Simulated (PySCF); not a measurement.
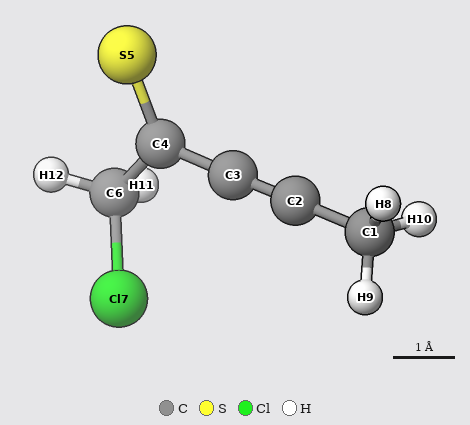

Fig. 1: The input geometry of run A (ball-and-stick view, seen at an oblique angle; atoms are numbered from 1 in the order of the input). Bond lengths as drawn: C–C 1.21 to 1.50 Å, C–Cl 1.79 Å, C–H 1.09 Å and C–S 1.64 Å.

# C$_{5}$H$_{5}$ClS: a changed input and its effect

System: C$_{5}$H$_{5}$ClS, SMILES CC#CC(=S)CCl.
Method of run A: GIAO PBE0/6-311+G(2d,p) NMR shielding, non-relativistic, gas phase (PySCF 2.14.0).

The geometry comes from this level: GFN2-xTB. Text and figures count atoms from 1; the logs count them from 0 in places.

## The input, run A
```
{"job": {"kind": "nmr", "xc": "PBE0", "basis": "6-311+G(2d,p)", "pop": true, "scf": {"aux": "def2-qzvpp-jkfit"}}, "charge": 0, "multiplicity": 1}
C      2.445836     0.283999     0.971261
C      1.187472     0.380379     0.285291
C      0.123434     0.440071    -0.285275
C     -1.092289     0.562911    -0.955840
S     -1.304099     1.652998    -2.159457
C     -2.204323    -0.363214    -0.575582
Cl    -2.240778    -0.670781     1.185797
H      2.991505     1.223279     0.887929
H      2.279870     0.051039     2.022907
H      3.042523    -0.512460     0.525523
H     -2.058873    -1.334053    -1.057824
H     -3.169080     0.049867    -0.870757
```

The first line tells a small driver script what to run in PySCF; the rest is the geometry in Å.

Launched with:
```bash
OMP_NUM_THREADS=1 python <driver script> task.json out
```

Hardware: 1 CPU thread, shared host.

## Output (run A)
```
final grid: 106392 points
cycle   1  E = -1051.3555653541  dE =  9.412e-01  |g| = 4.200e-01  |ddm| = 7.502e+02
cycle   2  E = -1051.3002673207  dE =  5.530e-02  |g| = 6.241e-01  |ddm| = 7.219e+00
cycle   3  E = -1051.3946123861  dE = -9.435e-02  |g| = 1.589e-01  |ddm| = 6.543e+00
cycle   4  E = -1051.4002907615  dE = -5.678e-03  |g| = 7.120e-02  |ddm| = 1.505e+00
cycle   5  E = -1051.4015425893  dE = -1.252e-03  |g| = 2.307e-02  |ddm| = 5.906e-01
cycle   6  E = -1051.4016507860  dE = -1.082e-04  |g| = 8.310e-03  |ddm| = 1.033e-01
cycle   7  E = -1051.4016702852  dE = -1.950e-05  |g| = 2.906e-03  |ddm| = 1.098e-01
cycle   8  E = -1051.4016725263  dE = -2.241e-06  |g| = 4.427e-04  |ddm| = 2.284e-02
cycle   9  E = -1051.4016725741  dE = -4.777e-08  |g| = 1.568e-04  |ddm| = 2.575e-03
cycle  10  E = -1051.4016725809  dE = -6.789e-09  |g| = 4.620e-05  |ddm| = 2.243e-03
cycle  11  E = -1051.4016725813  dE = -4.613e-10  |g| = 2.612e-05  |ddm| = 1.016e-03
converged SCF energy = -1051.4016725813

GIAO shielding tensors (ppm)
atom      isotropic    diamagn.    paramagn.     s11        s22        s33       span
  0 C      182.751     240.880     -58.129    176.131    178.023    194.098     17.966
  1 C       63.311     267.397    -204.086      1.511     30.567    157.854    156.343
  2 C       95.426     266.446    -171.020      5.120     12.565    268.592    263.472
  3 C      -46.323     234.744    -281.067   -209.819    -63.979    134.828    344.647
  4 S     -593.463    1053.706   -1647.170  -1897.723   -482.068    599.401   2497.125
  5 C      126.999     245.347    -118.348    108.432    125.119    147.447     39.015
  6 Cl     812.758    1147.131    -334.373    620.431    757.475   1060.368    439.937
  7 H       29.372      28.345       1.027     24.679     27.909     35.527     10.849
  8 H       29.586      28.695       0.891     24.559     28.308     35.890     11.332
  9 H       29.570      28.285       1.285     25.174     27.556     35.979     10.805
 10 H       27.151      30.398      -3.247     22.780     26.252     32.422      9.643
 11 H       27.026      27.965      -0.939     21.294     26.564     33.220     11.925
```

The input of run B differs as follows (lines with − go, lines with + come):
```diff
-"basis": "6-311+G(2d,p)"
-"pop": true
-"scf": {"aux": "def2-qzvpp-jkfit"}
+"basis": "pcSseg-1"
```

What does this change do to the results?

The total energy of run B is 86.7 kcal/mol higher, which measures the change of settings and not a stability. The dipole moment goes from 2.78 to 2.72 D. Of all shieldings, the largest change is that of S5, by −29.1 ppm. The SCF takes 15 iterations against 11. The basis functions go from 235 to 158.

## Output (run B)
```
coarse grid: 11784 points
cycle   1  E = -1051.1720908964  dE =  9.755e-01  |g| = 4.039e-01  |ddm| = 3.820e+00
cycle   2  E = -1051.1113280646  dE =  6.076e-02  |g| = 6.423e-01  |ddm| = 1.410e+00
cycle   3  E = -1051.2134031444  dE = -1.021e-01  |g| = 1.425e-01  |ddm| = 1.045e+00
cycle   4  E = -1051.2184553167  dE = -5.052e-03  |g| = 5.622e-02  |ddm| = 2.619e-01
cycle   5  E = -1051.2192206188  dE = -7.653e-04  |g| = 1.992e-02  |ddm| = 7.676e-02
cycle   6  E = -1051.2192990486  dE = -7.843e-05  |g| = 8.005e-03  |ddm| = 2.472e-02
cycle   7  E = -1051.2193175850  dE = -1.854e-05  |g| = 2.140e-03  |ddm| = 1.168e-02
cycle   8  E = -1051.2193187771  dE = -1.192e-06  |g| = 4.053e-04  |ddm| = 2.684e-03
final grid: 106392 points
cycle   9  E = -1051.2634178900  dE = -1.613e-05  |g| = 9.725e-03  |ddm| = 6.849e-02
cycle  10  E = -1051.2633469242  dE =  7.097e-05  |g| = 1.796e-02  |ddm| = 3.546e-02
cycle  11  E = -1051.2634416789  dE = -9.475e-05  |g| = 2.386e-03  |ddm| = 2.775e-02
cycle  12  E = -1051.2634431409  dE = -1.462e-06  |g| = 4.790e-04  |ddm| = 3.158e-03
cycle  13  E = -1051.2634431802  dE = -3.930e-08  |g| = 2.723e-04  |ddm| = 5.680e-04
cycle  14  E = -1051.2634431981  dE = -1.798e-08  |g| = 4.256e-05  |ddm| = 2.373e-04
cycle  15  E = -1051.2634431985  dE = -3.554e-10  |g| = 1.849e-05  |ddm| = 7.289e-05
converged SCF energy = -1051.2634431985

GIAO shielding tensors (ppm)
atom      isotropic    diamagn.    paramagn.     s11        s22        s33       span
  0 C      179.548     254.417     -74.869    172.801    174.695    191.149     18.348
  1 C       60.401     265.468    -205.066     -3.250     25.501    158.953    162.203
  2 C       92.619     251.086    -158.467      0.448      8.190    269.220    268.772
  3 C      -50.863     261.054    -311.917   -218.271    -67.975    133.656    351.927
  4 S     -622.592    1055.757   -1678.349  -1982.124   -508.009    622.356   2604.480
  5 C      124.164     246.995    -122.831    105.457    122.397    144.638     39.181
  6 Cl     820.225    1146.864    -326.639    616.952    775.059   1068.664    451.712
  7 H       29.038      27.412       1.626     24.154     27.404     35.557     11.404
  8 H       29.240      29.352      -0.112     24.031     27.878     35.811     11.780
  9 H       29.236      28.840       0.396     24.647     27.130     35.931     11.284
 10 H       27.128      28.226      -1.097     22.996     26.103     32.286      9.290
 11 H       27.083      29.312      -2.229     21.074     26.823     33.352     12.279
```

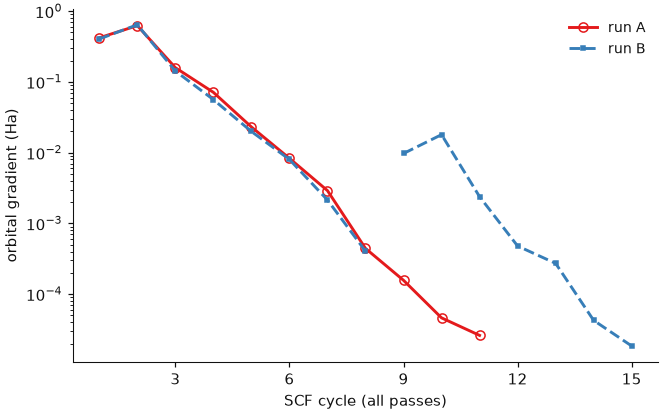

Fig. 2: Convergence of the two runs: orbital gradient against the SCF cycle. A break in a curve parts two SCF passes (coarse and final grid). Run A takes 11 cycles in all, and run B takes 15.

## The two runs side by side

| quantity | run A | run B |
| --- | --- | --- |
| outcome | converged | converged |
| total energy (hartree) | −1051.401673 | −1051.263443 |
| HOMO (eV) | −6.68 | −6.70 |
| LUMO (eV) | −2.91 | −2.90 |
| dipole moment (D) | 2.78 | 2.72 |
| shielding of C1 (ppm) | 182.8 | 179.5 |
| shielding of C2 (ppm) | 63.3 | 60.4 |
| shielding of C3 (ppm) | 95.4 | 92.6 |
| shielding of C4 (ppm) | −46.3 | −50.9 |
| shielding of S5 (ppm) | −593.5 | −622.6 |
| shielding of C6 (ppm) | 127.0 | 124.2 |
| shielding of Cl7 (ppm) | 812.8 | 820.2 |
| SCF iterations | 11 | 15 |
| basis functions | 235 | 158 |
| wall time (shared host) | 57 s | 42 s |

Hardware used for the timed runs behind this: one thread of Intel Xeon at 2.7 GHz. The machines were shared with other jobs.
